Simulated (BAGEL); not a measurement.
# C3H6O2 (SMILES CCOC=O): levels of theory compared

Aim: a comparison of 6 runs (HF/STO-3G, HF/3-21G, HF/def2-SVP, B3LYP/6-31G*, PBE0/def2-SVP, Slater exchange/aug-cc-pVDZ) of C3H6O2. 

Program for the calculation: BAGEL 1.2.2.

1 further run of the same task is left out (set aside as unsound or not needed).

### Step 1. The molecule

C3H6O2: 11 atoms, total charge 0, spin state singlet. As SMILES, `CCOC=O`. Geometry: relaxed at PBE0-D4/def2-TZVP. This is one conformer, not always the lowest.

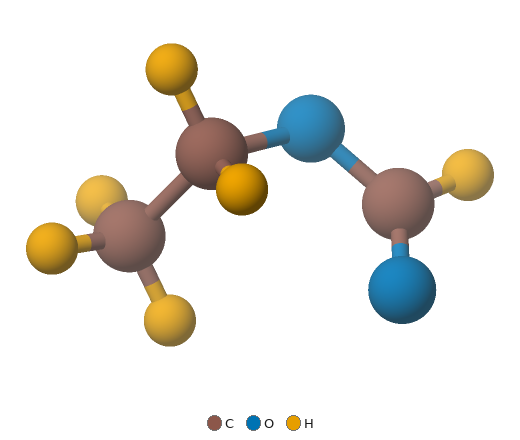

The structure, seen from a chosen angle (carbon brown, oxygen blue, hydrogen amber).

### Step 2. The energy at HF/STO-3G (run 1)

Input file calc.json:

```json
{ "bagel": [

{
  "title": "molecule",
  "basis": "sto-3g",
  "df_basis": "qzvpp-jkfit",
  "geometry": [
    { "atom": "C", "xyz": [    -0.56597297,    -0.99191724,     2.32889848 ] },
    { "atom": "C", "xyz": [     0.30386796,     1.25496712,     0.80540127 ] },
    { "atom": "O", "xyz": [    -0.92728861,     1.34454014,    -1.61571584 ] },
    { "atom": "C", "xyz": [     0.10828131,    -0.02796795,    -3.44704942 ] },
    { "atom": "O", "xyz": [     1.96210264,    -1.31184788,    -3.27489537 ] },
    { "atom": "H", "xyz": [     0.29593111,    -0.93465854,     4.20388474 ] },
    { "atom": "H", "xyz": [    -0.00888171,    -2.75503172,     1.41842843 ] },
    { "atom": "H", "xyz": [    -2.61594787,    -0.97377587,     2.55925609 ] },
    { "atom": "H", "xyz": [     2.34420526,     1.21377109,     0.51022605 ] },
    { "atom": "H", "xyz": [    -0.21675159,     3.03036481,     1.71171392 ] },
    { "atom": "H", "xyz": [    -1.00949170,     0.20238967,    -5.18465260 ] }
  ]
},

{
  "title": "hf",
  "df": "false"
},

{
  "title": "print",
  "file": "orbitals.molden",
  "orbitals": "true"
}

]}
```

On the command line:

```console
$ BAGEL_NUM_THREADS=1 BAGEL calc.json > calc.out
```

The program printed:

```text
* using 1 threads per process

  ===============================================================
  ===============================================================

  *** Geometry ***

  { "atom" : "C", "xyz" : [     -0.565973,     -0.991917,      2.328898 ] },
  { "atom" : "C", "xyz" : [      0.303868,      1.254967,      0.805401 ] },
  { "atom" : "O", "xyz" : [     -0.927289,      1.344540,     -1.615716 ] },
[... 7 lines of this table left out ...]
  { "atom" : "H", "xyz" : [     -1.009492,      0.202390,     -5.184653 ] },

  Number of auxiliary basis functions:      487

  Since a DF basis is specified, we compute 2- and 3-index integrals:
    o Being stored without compression. Storage requirement is 0.004 GB

  Number of basis functions:       31
  Number of electrons      :       40

    * METHOD: MOLECULE                             0.19

  *** RHF ***

  === Nuclear Repulsion ===
   181.4037579717

      * DIIS with orbital gradients will be used.

  === RHF iteration (sto-3g) ===
      0       -262.98167828          0.03331769           0.09
      1       -263.32402319          0.01281897           0.08
      2       -263.36736286          0.00530012           0.08
[... 11 lines of this table left out ...]
     14       -263.37683639          0.00000001           0.06
    * SCF iteration converged.

    * Permanent dipole moment:
           (    0.234270,    -0.227897,    -0.355567) a.u.

    * METHOD: HF                                   1.21

    * METHOD: PRINT                                0.00

  ===============================================================
```

Wall time 1.5 s (1 thread of Arm Neoverse V1, shared host).

### Step 3. A single-point energy at HF/3-21G (run 2)

Input file job.json:

```json
{ "bagel" : [

{
  "title" : "molecule",
  "basis" : "3-21g",
  "df_basis" : "qzvpp-jkfit",
  "angstrom" : true,
  "geometry" : [
    { "atom" : "C", "xyz" : [      -0.299500,      -0.524900,       1.232400 ] },
    { "atom" : "C", "xyz" : [       0.160800,       0.664100,       0.426200 ] },
    { "atom" : "O", "xyz" : [      -0.490700,       0.711500,      -0.855000 ] },
    { "atom" : "C", "xyz" : [       0.057300,      -0.014800,      -1.824100 ] },
    { "atom" : "O", "xyz" : [       1.038300,      -0.694200,      -1.733000 ] },
    { "atom" : "H", "xyz" : [       0.156600,      -0.494600,       2.224600 ] },
    { "atom" : "H", "xyz" : [      -0.004700,      -1.457900,       0.750600 ] },
    { "atom" : "H", "xyz" : [      -1.384300,      -0.515300,       1.354300 ] },
    { "atom" : "H", "xyz" : [       1.240500,       0.642300,       0.270000 ] },
    { "atom" : "H", "xyz" : [      -0.114700,       1.603600,       0.905800 ] },
    { "atom" : "H", "xyz" : [      -0.534200,       0.107100,      -2.743600 ] }
  ]
},

{
  "title" : "hf",
  "df" : false
},

{
  "title" : "print",
  "file" : "orbitals.molden",
  "orbitals" : true
}

]}
```

On the command line:

```console
$ BAGEL_NUM_THREADS=1 BAGEL job.json > job.out
```

The program printed:

```text
* using 1 threads per process

  ===============================================================
  ===============================================================

  *** Geometry ***

  { "atom" : "C", "xyz" : [     -0.565973,     -0.991917,      2.328898 ] },
  { "atom" : "C", "xyz" : [      0.303868,      1.254967,      0.805401 ] },
  { "atom" : "O", "xyz" : [     -0.927289,      1.344540,     -1.615716 ] },
[... 7 lines of this table left out ...]
  { "atom" : "H", "xyz" : [     -1.009492,      0.202390,     -5.184653 ] },

  Number of auxiliary basis functions:      487

  Since a DF basis is specified, we compute 2- and 3-index integrals:
    o Being stored without compression. Storage requirement is 0.013 GB

  Number of basis functions:       57
  Number of electrons      :       40

    * METHOD: MOLECULE                             0.20

  *** RHF ***

  === Nuclear Repulsion ===
   181.4037579462

      * DIIS with orbital gradients will be used.

  === RHF iteration (3-21g) ===
      0       -253.09563755          0.06507348           0.10
      1       -263.46560425          0.08197540           0.10
      2       -265.05709306          0.02868077           0.09
[... 14 lines of this table left out ...]
     17       -265.33673416          0.00000001           0.07
    * SCF iteration converged.

    * Permanent dipole moment:
           (    0.402005,    -0.372110,    -0.441510) a.u.

    * METHOD: HF                                   1.63

    * METHOD: PRINT                                0.01

  ===============================================================
```

It took 2 s on 1 thread of Arm Neoverse V1, shared host.

Runs 3 to 5 aren't shown in full; the table further down has their settings and results.

### Step 4. Energy and forces at Slater exchange/aug-cc-pVDZ (density fitting with cc-pvdz-jkfit) (run 6)

Input file calc.json:

```json
{ "bagel" : [

{
  "title" : "molecule",
  "basis" : "aug-cc-pvdz.json",
  "df_basis" : "cc-pvdz-jkfit",
  "angstrom" : "false",
  "geometry" : [
    { "atom" : "C", "xyz" : [ -0.56597297, -0.99191724,  2.32889848 ] },
    { "atom" : "C", "xyz" : [  0.30386796,  1.25496712,  0.80540127 ] },
    { "atom" : "O", "xyz" : [ -0.92728861,  1.34454014, -1.61571584 ] },
    { "atom" : "C", "xyz" : [  0.10828131, -0.02796795, -3.44704942 ] },
    { "atom" : "O", "xyz" : [  1.96210264, -1.31184788, -3.27489537 ] },
    { "atom" : "H", "xyz" : [  0.29593111, -0.93465854,  4.20388474 ] },
    { "atom" : "H", "xyz" : [ -0.00888171, -2.75503172,  1.41842843 ] },
    { "atom" : "H", "xyz" : [ -2.61594787, -0.97377587,  2.55925609 ] },
    { "atom" : "H", "xyz" : [  2.34420526,  1.21377109,  0.51022605 ] },
    { "atom" : "H", "xyz" : [ -0.21675159,  3.03036481,  1.71171392 ] },
    { "atom" : "H", "xyz" : [ -1.00949170,  0.20238967, -5.18465260 ] }
  ]
},
{
  "title" : "force",
  "method" : [
    { "title" : "ks", "xc_func" : "slater" }
  ]
}

]}
```

The basis set aug-cc-pVDZ is read from a file made from the Basis Set Exchange's data (not shown).

On the command line:

```console
$ BAGEL_NUM_THREADS=1 BAGEL calc.json > calc.out
```

The program printed:

```text
* using 1 threads per process

  ===============================================================
  ===============================================================

  *** Geometry ***

  { "atom" : "C", "xyz" : [     -0.565973,     -0.991917,      2.328898 ] },
  { "atom" : "C", "xyz" : [      0.303868,      1.254967,      0.805401 ] },
  { "atom" : "O", "xyz" : [     -0.927289,      1.344540,     -1.615716 ] },
[... 7 lines of this table left out ...]
  { "atom" : "H", "xyz" : [     -1.009492,      0.202390,     -5.184653 ] },

[... 14 lines left out ...]
    * Removing 22389 points whose weight is below 1.00e-10
[... 13 lines left out ...]
    * SCF iteration converged.
[... 1 line left out ...]
    * Permanent dipole moment:
[... 50 lines left out ...]
    * METHOD: FORCE                               19.74

  ===============================================================
```

Wall time 20 s (1 thread of Arm Neoverse V1, shared host); peak memory 1.1 GiB.

### Step 5. The series

```
run                                                                 level  integral approximation      task  energy (Eh)  dipole moment (D)  HOMO energy (eV)  LUMO energy (eV)  wall time
  1                                                             HF/STO-3G                    none    energy  -263.376836               1.23             -9.20              8.66      1.5 s
  2                                                              HF/3-21G                    none    energy  -265.336734               1.79            -12.10              5.18        2 s
  3                                                           HF/def2-SVP                    none    energy  -266.626088               1.96            -12.48              4.76       12 s
  4  B3LYP/6-31G* (density fitting with qzvpp-jkfit, spherical functions)             qzvpp-jkfit  gradient  -268.376473               1.87                 –                 –       16 s
  5                      PBE0/def2-SVP (density fitting with qzvpp-jkfit)             qzvpp-jkfit    energy  -267.880961               1.87             -8.11              0.37       12 s
  6      Slater exchange/aug-cc-pVDZ (density fitting with cc-pvdz-jkfit)           cc-pvdz-jkfit  gradient  -263.626958               1.99                 –                 –       20 s
```

### Step 6. Results

| quantity | value |
| --- | --- |
| run 6: total energy | -263.62696 Eh |
| run 6: dipole moment | 1.99 D |
| run 6: largest force on an atom | 2.425 eV/Å |

The dipole moment (its size) runs from 1.23 D (HF/STO-3G) to 1.99 D (Slater exchange/aug-cc-pVDZ). The two ends differ in method and basis. Over runs 1, 2, 3, 5 the HOMO–LUMO gap runs from 8.48 eV (PBE0/def2-SVP) to 17.86 eV (HF/STO-3G). Totals of different functionals can't be ranked against each other. In run 1 the basis is minimal, so the values are rough. All runs together took 64 s, the longest 20 s.
